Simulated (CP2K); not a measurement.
# GFN2-xTB run of CH2BrI (bromoiodomethane)

What is the energy change on altering one bond length of CH2BrI (bromoiodomethane) at GFN2-xTB? 

The results are computed with CP2K 2026.2.

11 further runs of the same task are left out: 7 that didn't finish, 4 set aside as unsound or not needed.

## 1. The system as given

CH2BrI: 5 atoms, total charge 0, spin state singlet. SMILES: `BrCI`. The shape is that of a PBE0-D4/def2-TZVP optimisation.

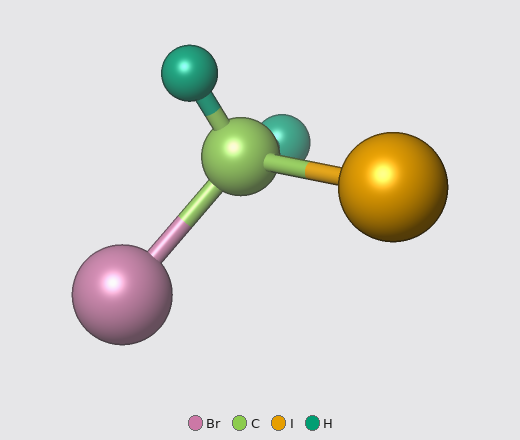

The structure, seen from a chosen angle (bromine pink, carbon green, iodine amber, hydrogen teal).

## 2. The energy at GFN2-xTB

qs.inp reads:

```
&GLOBAL
 PROJECT qs
 RUN_TYPE ENERGY
 PRINT_LEVEL MEDIUM
&END GLOBAL
&FORCE_EVAL
 METHOD QUICKSTEP
 &DFT
  CHARGE 0
  MULTIPLICITY 1
  &QS
   METHOD XTB
   EPS_DEFAULT 1.0E-10
   &XTB
    GFN_TYPE TBLITE
    &TBLITE
     METHOD GFN2
    &END TBLITE
    CHECK_ATOMIC_CHARGES F
   &END XTB
  &END QS
  &POISSON
   PERIODIC NONE
   POISSON_SOLVER ANALYTIC
  &END POISSON
  &SCF
   SCF_GUESS ATOMIC
   EPS_SCF 1.0E-07
   MAX_SCF 150
   ADDED_MOS 2
   &DIAGONALIZATION
    ALGORITHM STANDARD
   &END DIAGONALIZATION
   &MIXING
    METHOD DIRECT_P_MIXING
    ALPHA 0.4
   &END MIXING
   &SMEAR ON
    METHOD FERMI_DIRAC
    ELECTRONIC_TEMPERATURE [K] 300
   &END SMEAR
  &END SCF
  &PRINT
   &MOMENTS
    PERIODIC F
    REFERENCE COM
    MAX_MOMENT 1
   &END MOMENTS
   &MO ON
    ENERGIES T
    OCCUPATION_NUMBERS T
    NDIGITS 6
    &EACH
     QS_SCF 0
    &END EACH
    ADD_LAST NUMERIC
   &END MO
   &HIRSHFELD OFF
   &END HIRSHFELD
  &END PRINT
 &END DFT
 &SUBSYS
  &CELL
   ABC [angstrom] 13.2 11.9 12.3
   PERIODIC NONE
  &END CELL
  &COORD
   Br     4.984000     5.679400     6.486500
   C      6.819200     5.852200     5.950000
   I      8.216000     4.991200     7.301800
   H      7.049500     6.908800     5.878300
   H      6.939100     5.347800     4.998200
  &END COORD
 &END SUBSYS
&END FORCE_EVAL
```

Launch:

```
$ OMP_NUM_THREADS=1 cp2k.psmp qs.inp > qs.out
```

Standard output:

```text
CP2K| version string:                                       CP2K version 2026.2
[...]
 GLOBAL| Method name                                                        CP2K
[...]
 GLOBAL| Run type                                                         ENERGY
[...]
                             - Atoms:                                          5
[...]
                             - Spherical basis functions:                     24
[...]
 Number of electrons:                                                         20
[...]
  *** SCF run converged in    18 steps ***
[...]
  Fermi energy:                                                -0.30668811355627
[...]
 TB_DIPOLE| Moment [Debye]          0.80857356       0.63851383      -1.23377895
 TB_DIPOLE| Derivative [a.u.]       0.00000000       0.00000000       0.00000000
[...]
 ENERGY| Total FORCE_EVAL ( QS ) energy [hartree]            -11.037108109774650
[...]
```

Wall time 0.26 s (1 thread of Arm Neoverse V1, shared host).

## 3. The distorted shape, same level

job.inp reads:

```
&GLOBAL
  PROJECT_NAME job
  RUN_TYPE ENERGY
  PRINT_LEVEL MEDIUM
&END GLOBAL

&FORCE_EVAL
  METHOD QUICKSTEP
  &DFT
    &QS
      METHOD XTB
      EPS_DEFAULT 1.0E-10
      &XTB
        GFN_TYPE TBLITE
        &TBLITE
          METHOD GFN2
        &END TBLITE
        CHECK_ATOMIC_CHARGES F
      &END XTB
    &END QS
    &POISSON
      PERIODIC NONE
      POISSON_SOLVER ANALYTIC
    &END POISSON
    &SCF
      SCF_GUESS ATOMIC
      EPS_SCF 1.0E-07
      MAX_SCF 150
      ADDED_MOS 2
      &DIAGONALIZATION
        ALGORITHM STANDARD
      &END DIAGONALIZATION
      &MIXING
        METHOD DIRECT_P_MIXING
        ALPHA 0.4
      &END MIXING
      &SMEAR ON
        METHOD FERMI_DIRAC
        ELECTRONIC_TEMPERATURE [K] 300
      &END SMEAR
    &END SCF
    &PRINT
      &MOMENTS
        PERIODIC F
        REFERENCE COM
        MAX_MOMENT 1
      &END MOMENTS
      &MO ON
        ENERGIES T
        OCCUPATION_NUMBERS T
        NDIGITS 6
        &EACH
          QS_SCF 0
        &END EACH
        ADD_LAST NUMERIC
      &END MO
      &HIRSHFELD OFF
      &END HIRSHFELD
    &END PRINT
  &END DFT
  &SUBSYS
    &CELL
      ABC 13.2 13.2 12.3
      PERIODIC NONE
    &END CELL
    &COORD
      Br     4.984000     5.695450     6.486500
      C      6.819200     5.868249     5.950000
      I      8.216000     5.007249     7.301800
      H      7.325856     8.192750     5.792261
      H      6.939100     5.363850     4.998200
    &END COORD
  &END SUBSYS
&END FORCE_EVAL
```

Launch:

```
$ OMP_NUM_THREADS=1 cp2k.psmp -i job.inp > job.out 2>&1
```

Standard output:

```text
CP2K| version string:                                       CP2K version 2026.2
[...]
 GLOBAL| Method name                                                        CP2K
[...]
 GLOBAL| Run type                                                         ENERGY
[...]
                             - Atoms:                                          5
[...]
                             - Spherical basis functions:                     24
[...]
 Number of electrons:                                                         20
[...]
  *** SCF run converged in    25 steps ***
[...]
  Fermi energy:                                                -0.39229820277734
[...]
 TB_DIPOLE| Moment [Debye]          0.47390699      -0.30218382      -0.81390181
 TB_DIPOLE| Derivative [a.u.]       0.00000000       0.00000000       0.00000000
[...]
 ENERGY| Total FORCE_EVAL ( QS ) energy [hartree]            -10.891950569547737
[...]
```

It took 0.28 s on 1 thread of Arm Neoverse V1, shared host.

## 4. Summary of results

At GFN2-xTB:

| quantity | value |
| --- | --- |
| first shape: total energy | -11.03711 Eh |
| first shape: dipole moment (from atomic charges alone) | 1.61 D |
| first shape: HOMO energy | -11.67 eV |
| first shape: LUMO energy | -7.45 eV |
| first shape: HOMO–LUMO gap | 4.22 eV |
| first shape: dispersion energy | -8.31 kJ/mol |
| distorted shape: total energy | -10.89195 Eh |
| distorted shape: dipole moment (from atomic charges alone) | 0.99 D |
| distorted shape: HOMO energy | -11.25 eV |
| distorted shape: LUMO energy | -10.10 eV |
| distorted shape: HOMO–LUMO gap | 1.14 eV |
| distorted shape: dispersion energy | -9.78 kJ/mol |
| energy change with the C2–H4 bond stretched from 1.084 to 2.384 Å | 3.950 eV |

In words: One bond (distorted shape) is far stretched, which a spin-restricted single reference describes badly. With the C2–H4 bond stretched from 1.084 to 2.384 Å the energy rises by 3.95 eV (381 kJ/mol). The first shape isn't relaxed at this level, so the change isn't measured from a minimum. A restricted reference can't describe the breaking bond well at this length. The dipole (first shape) comes from point charges on the atoms alone, without atomic dipoles, so it is partial. The dipole (distorted shape) comes from point charges on the atoms alone, without atomic dipoles, so it is partial.
